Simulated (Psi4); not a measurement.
Geometry relaxation, with input and output: CCuO (charge +1) (part 1 of 4)

System: CCuO (Cu(CO)), charge +1.
Method: HF/6-31G*, RHF (Psi4 1.11).

The geometry was optimised with hf/6-31G*.

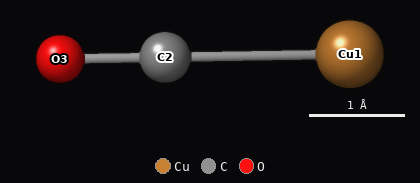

The structure as given in the input (ball-and-stick view, seen at an oblique angle; atoms are numbered from 1 in the order of the input). Sticks mark near contacts. Bond lengths as drawn: C–Cu 1.95 Å and C–O 1.11 Å.

The input (job.py):
```python
import psi4

psi4.set_memory('1600 MB')
psi4.set_num_threads(1)
psi4.core.set_output_file('run.log', False)

with open('ccuo.xyz') as f:
    atoms = ''.join(f.readlines()[2:])
m = psi4.geometry('1 1\n' + atoms + 'symmetry c1')

psi4.set_options(dict(basis='6-31G*'))

result = psi4.optimize("hf", molecule=m)
print('E =', round(result, 9))
print(m.to_string(dtype='xyz', units='Angstrom'))
```

File ccuo.xyz:
```
3
CCuO
Cu    -0.015550     0.020994    -1.634473
C      0.003649    -0.004398     0.315732
O      0.013161    -0.018077     1.423470
```

Machine: 1 thread of Intel Xeon (Granite Rapids), 96 GiB of memory available, shared host.

Command:
```bash
python job.py
```

Output:
```
gradient() will perform analytic gradient computation.

   => Loading Basis Set <=

    Name: 6-31G*
    Role: ORBITAL
    Keyword: BASIS

         ---------------------------------------------------------
                                   SCF
                              RHF Reference
                        1 Threads,   1525 MiB Core
         ---------------------------------------------------------

  ==> Geometry <==

    Molecular point group: c1
    Full point group: Cs

    Geometry (in Angstrom), charge = 1, multiplicity = 1:

       Center              X                  Y                   Z               Mass
    ------------   -----------------  -----------------  -----------------  -----------------
         CU           0.011506318670    -0.795337704889    -0.000000000000    62.929597720000
         C           -0.017389669920     1.154913027487     0.000000000000    12.000000000000
         O           -0.032223489676     2.262677003982     0.000000000000    15.994914619570

  Running in c1 symmetry.

  Rotational constants: A = 1842099.01587  B =      0.12240  C =      0.12240 [cm^-1]
  Rotational constants: A = 55224739184.72886  B =   3669.32977  C =   3669.32952 [MHz]
  Nuclear repulsion =  110.277678434534891

  Charge       = 1
  Multiplicity = 1
  Electrons    = 42
  Nalpha       = 21
  Nbeta        = 21

  ==> Algorithm <==

  SCF Algorithm Type is DF.
  DIIS enabled.
  MOM disabled.
  Fractional occupation disabled.
  Guess Type is SAD.
  Energy threshold   = 1.00e-08
  Density threshold  = 1.00e-08
  Integral threshold = 1.00e-12

  ==> Primary Basis <==

  Basis Set: 6-31G*
    Blend: 6-31G*
    Number of shells: 24
    Number of basis functions: 69
    Number of Cartesian functions: 69
    Spherical Harmonics?: false
    Max angular momentum: 3

   => Loading Basis Set <=

    Name: (6-31G* AUX)
    Role: JKFIT
    Keyword: DF_BASIS_SCF

  ==> Integral Setup <==

  DFHelper Memory: AOs need 0.024 GiB; user supplied 1.118 GiB.
  SCF_SUBTYPE=INCORE selected. In-core MEM_DF algorithm will be used.
  Using in-core AOs.

  ==> MemDFJK: Density-Fitted J/K Matrices <==

    J tasked:                   Yes
    K tasked:                   Yes
    wK tasked:                   No
    Memory [MiB]:              1144
    Algorithm:                 Core
    Schwarz Cutoff:           1E-12
    Mask sparsity (%):       1.7643
    Fitting Condition:        1E-10

   => Auxiliary Basis Set <=

  Basis Set: (6-31G* AUX)
    Blend: CC-PVDZ-JKFIT + DEF2-UNIVERSAL-JKFIT
    Number of shells: 106
    Number of basis functions: 539
    Number of Cartesian functions: 539
    Spherical Harmonics?: false
    Max angular momentum: 6

  Minimum eigenvalue in the overlap matrix is 1.1950862768E-03.
  Reciprocal condition number of the overlap matrix is 2.0671497779E-04.
    Using symmetric orthogonalization.

  ==> Pre-Iterations <==

  SCF Guess: Superposition of Atomic Densities via on-the-fly atomic UHF (no occupation information).

   -------------------------
    Irrep   Nso     Nmo
   -------------------------
     A         69      69
   -------------------------
    Total      69      69
   -------------------------

  ==> Iterations <==

                           Total Energy        Delta E     RMS |[F,P]|

   @DF-RHF iter SAD: -1747.48504935875485   -1.74749e+03   0.00000e+00
   @DF-RHF iter   1: -1748.95395467761819   -1.46891e+00   4.61452e-02 DIIS/ADIIS
   @DF-RHF iter   2: -1715.14697789463594    3.38070e+01   9.97099e-02 DIIS/ADIIS
   @DF-RHF iter   3: -1750.44447804222659   -3.52975e+01   2.88259e-02 DIIS/ADIIS
   @DF-RHF iter   4: -1751.12155360868019   -6.77076e-01   3.85058e-03 DIIS/ADIIS
   @DF-RHF iter   5: -1751.13976105671190   -1.82074e-02   1.14315e-03 DIIS/ADIIS
   @DF-RHF iter   6: -1751.14224309743167   -2.48204e-03   6.69415e-04 DIIS/ADIIS
   @DF-RHF iter   7: -1751.14312334056922   -8.80243e-04   1.36171e-04 DIIS/ADIIS
   @DF-RHF iter   8: -1751.14320381882453   -8.04783e-05   4.07379e-05 DIIS
   @DF-RHF iter   9: -1751.14322760097525   -2.37822e-05   3.05778e-05 DIIS
   @DF-RHF iter  10: -1751.14323524262454   -7.64165e-06   9.06223e-06 DIIS
   @DF-RHF iter  11: -1751.14323603780053   -7.95176e-07   2.45660e-06 DIIS
   @DF-RHF iter  12: -1751.14323607261304   -3.48125e-08   6.23040e-07 DIIS
   @DF-RHF iter  13: -1751.14323607460551   -1.99248e-09   1.00580e-07 DIIS
   @DF-RHF iter  14: -1751.14323607466372   -5.82077e-11   2.25106e-08 DIIS
   @DF-RHF iter  15: -1751.14323607466781   -4.09273e-12   4.11279e-09 DIIS
  Energy and wave function converged.

  ==> Post-Iterations <==

    Orbital Energies [Eh]
    ---------------------

    Doubly Occupied:

       1A   -329.006026     2A    -41.052915     3A    -35.854802
       4A    -35.854567     5A    -35.854567     6A    -20.907625
       7A    -11.600988     8A     -5.244764     9A     -3.566126
      10A     -3.559765    11A     -3.559765    12A     -1.754571
      13A     -1.017242    14A     -0.868483    15A     -0.859798
      16A     -0.859798    17A     -0.716592    18A     -0.716591
      19A     -0.713272    20A     -0.713272    21A     -0.670625

    Virtual:

      22A     -0.174547    23A     -0.132953    24A     -0.132953
      25A     -0.036101    26A     -0.024009    27A     -0.024009
      28A      0.068415    29A      0.159408    30A      0.159408
      31A      0.200868    32A      0.431679    33A      0.547900
      34A      0.547900    35A      0.802664    36A      0.825574
      37A      0.923109    38A      1.027935    39A      1.027936
      40A      1.310902    41A      1.472990    42A      1.481657
      43A      1.481657    44A      1.511857    45A      1.511857
      46A      1.593144    47A      1.593145    48A      1.743608
      49A      2.044141    50A      2.044141    51A      2.211838
      52A      2.211838    53A      2.259417    54A      2.259418
      55A      2.318827    56A      2.436579    57A      2.436580
      58A      2.479049    59A      2.479049    60A      2.480991
      61A      2.480991    62A      2.509538    63A      2.870629
      64A      2.870629    65A      3.103449    66A      3.312321
      67A      4.251128    68A      4.592238    69A     40.391888

    Final Occupation by Irrep:
              A
    DOCC [    21 ]
    NA   [    21 ]
    NB   [    21 ]

  @DF-RHF Final Energy: -1751.14323607466781

   => Energetics <=

    Nuclear Repulsion Energy =            110.2776784345348915
    One-Electron Energy =               -2652.9375191648218788
    Two-Electron Energy =                 791.5166046556195170
    Total Energy =                      -1751.1432360746675840

Computation Completed

Properties will be evaluated at   0.000000,   0.000000,   0.000000 [a0]

Properties computed using the SCF density matrix

 Multipole Moments:

 ------------------------------------------------------------------------------------
     Multipole            Electronic (a.u.)      Nuclear  (a.u.)        Total (a.u.)
 ------------------------------------------------------------------------------------

 L = 1.  Multiply by 2.5417464519 to convert [e a0] to [Debye]
 Dipole X            :          0.0704400           -0.0537489            0.0166911
 Dipole Y            :         -4.8793789            3.7153920           -1.1639869
 Dipole Z            :         -0.0000000            0.0000000           -0.0000000
 Magnitude           :                                                    1.1641066

 ------------------------------------------------------------------------------------

	total time  =          0 seconds =       0.00 minutes

         ------------------------------------------------------------
                                   SCF GRAD
         ------------------------------------------------------------

  ==> Geometry <==

    Molecular point group: c1
    Full point group: Cs

    Geometry (in Angstrom), charge = 1, multiplicity = 1:

       Center              X                  Y                   Z               Mass
    ------------   -----------------  -----------------  -----------------  -----------------
         CU           0.011506318670    -0.795337704889    -0.000000000000    62.929597720000
         C           -0.017389669920     1.154913027487     0.000000000000    12.000000000000
         O           -0.032223489676     2.262677003982     0.000000000000    15.994914619570

  Nuclear repulsion =  110.277678434534891

  ==> Basis Set <==

  Basis Set: 6-31G*
    Blend: 6-31G*
    Number of shells: 24
    Number of basis functions: 69
    Number of Cartesian functions: 69
    Spherical Harmonics?: false
    Max angular momentum: 3

  ==> DFJKGrad: Density-Fitted SCF Gradients <==

    Gradient:                    1
    J tasked:                  Yes
    K tasked:                  Yes
    wK tasked:                  No
    Integrals threads:           1
    Memory [MiB]:             1144
    Schwarz Cutoff:          1E-12
    Fitting Condition:       1E-10

   => Auxiliary Basis Set <=

  Basis Set: (6-31G* AUX)
    Blend: CC-PVDZ-JKFIT + DEF2-UNIVERSAL-JKFIT
    Number of shells: 106
    Number of basis functions: 539
    Number of Cartesian functions: 539
    Spherical Harmonics?: false
    Max angular momentum: 6

  -Total Gradient:
     Atom            X                  Y                   Z
    ------   -----------------  -----------------  -----------------
       1       -0.000057615903     0.004436815325     0.000000000000
       2        0.000391150286    -0.030412640827    -0.000000000000
       3       -0.000333534384     0.025975825479     0.000000000000

	total time  =          1 seconds =       0.02 minutes

    			-----------------------------------------

    			 OPTKING 3.0: for geometry optimizations

    			        with contributions from

    			-----------------------------------------

	                            ===> Fragment 1 <==

	 Z (Atomic Numbers)          Masses                          Geom
	      29.000000            62.929598          0.02174379 -1.50297044 -0.00000000
	       6.000000            12.000000         -0.03286171  2.18246932  0.00000000
	       8.000000            15.994915         -0.06089357  4.27583985  0.00000000

	 - Coordinate -           - BOHR/RAD -       - ANG/DEG -
	 R(1,2)           =         3.685844           1.950465
	 R(2,3)           =         2.093558           1.107863
	 L(1,2,3)         =         3.140167         179.918325
	 l(1,2,3)         =         3.141593         180.000000

	        --- Internal Coordinate Step in ANG or DEG, aJ/ANG or AJ/DEG ---
	-------------------------------------------------------------------------------
	           Coordinate      Previous         Force          Change          New
	           ----------      --------        ------          ------        ------
	               R(1,2)       1.95046        0.03656        0.01368       1.96414
	               R(2,3)       1.10786       -0.21403       -0.00813       1.09973
	             L(1,2,3)     179.91833        0.00000        0.00685     179.92517
	             l(1,2,3)     180.00000        0.00000        0.00000     180.00000
	-------------------------------------------------------------------------------

	                                 ==> Convergence Check <==

	Measures of convergence in internal coordinates in au.

	Criteria marked as inactive (o), active & met (*), and active & unmet ( ).

	----------------------------------------------------------------------------------------------~
	   Step    Total Energy     Delta E     Max Force     RMS Force      Max Disp      RMS Disp   ~
	----------------------------------------------------------------------------------------------~
	  Convergence Criteria     1.00e-06 *    3.00e-04 *             o    1.20e-03 *             o~
	----------------------------------------------------------------------------------------------~
	     1   -1751.14323607   -1.75e+03      2.60e-02      1.32e-02 o    2.58e-02      1.50e-02 o  ~
	----------------------------------------------------------------------------------------------

Next Geometry in Ang
	Fragment 1 (Ang)

	   Cu   0.0115801580  -0.8017460561  -0.0000000000
	    C  -0.0174378797   1.1621827688   0.0000000000
	    O  -0.0322491192   2.2618156138  -0.0000000000

    Structure for next step:
    Molecular point group: c1
    Full point group: Cs

    Geometry (in Angstrom), charge = 1, multiplicity = 1:

    CU           0.011539924389    -0.798118696207    -0.000000000000
    C           -0.017478113215     1.165810128728     0.000000000000
    O           -0.032289352785     2.265442973733    -0.000000000000

gradient() will perform analytic gradient computation.

  ==> Geometry <==

    Molecular point group: c1
    Full point group: Cs

    Geometry (in Angstrom), charge = 1, multiplicity = 1:

       Center              X                  Y                   Z               Mass
    ------------   -----------------  -----------------  -----------------  -----------------
         CU           0.011539924389    -0.798118696207    -0.000000000000    62.929597720000
         C           -0.017478113215     1.165810128728     0.000000000000    12.000000000000
         O           -0.032289352785     2.265442973733    -0.000000000000    15.994914619570

  Running in c1 symmetry.

  Rotational constants: A = 2208794.10109  B =      0.12170  C =      0.12170 [cm^-1]
  Rotational constants: A = 66217981278.03584  B =   3648.59222  C =   3648.59202 [MHz]
  Nuclear repulsion =  110.045745651369472

  Charge       = 1
  Multiplicity = 1
  Electrons    = 42
  Nalpha       = 21
  Nbeta        = 21

  ==> Algorithm <==

  SCF Algorithm Type is DF.
  DIIS enabled.
  MOM disabled.
  Fractional occupation disabled.
  Guess Type is READ.
  Energy threshold   = 1.00e-08
  Density threshold  = 1.00e-08
  Integral threshold = 1.00e-12

   => Loading Basis Set <=

    Name: 6-31G*
    Role: ORBITAL
    Keyword: BASIS

  Reading orbitals from file scr/run.default.2126781.180.npy, no projection.

   => Auxiliary Basis Set <=

  Basis Set: (6-31G* AUX)
    Blend: CC-PVDZ-JKFIT + DEF2-UNIVERSAL-JKFIT
    Number of shells: 106
    Number of basis functions: 539
    Number of Cartesian functions: 539
    Spherical Harmonics?: false
    Max angular momentum: 6

  Minimum eigenvalue in the overlap matrix is 1.1951087044E-03.
  Reciprocal condition number of the overlap matrix is 2.0651343573E-04.
    Using symmetric orthogonalization.

  ==> Pre-Iterations <==

  SCF Guess: Orbitals guess was supplied from a previous computation.

   -------------------------------------------------------
    Irrep   Nso     Nmo     Nalpha   Nbeta   Ndocc  Nsocc
   -------------------------------------------------------
     A         69      69      21      21      21       0
   -------------------------------------------------------
    Total      69      69      21      21      21       0
   -------------------------------------------------------

  ==> Iterations <==

                           Total Energy        Delta E     RMS |[F,P]|
```

Cost: the Psi4 run behind this (3 atoms in its input) took 4.8 s (wall time) on one thread of Intel Xeon 6975P-C (Granite Rapids). The machine was shared with other jobs, which can slow a run.
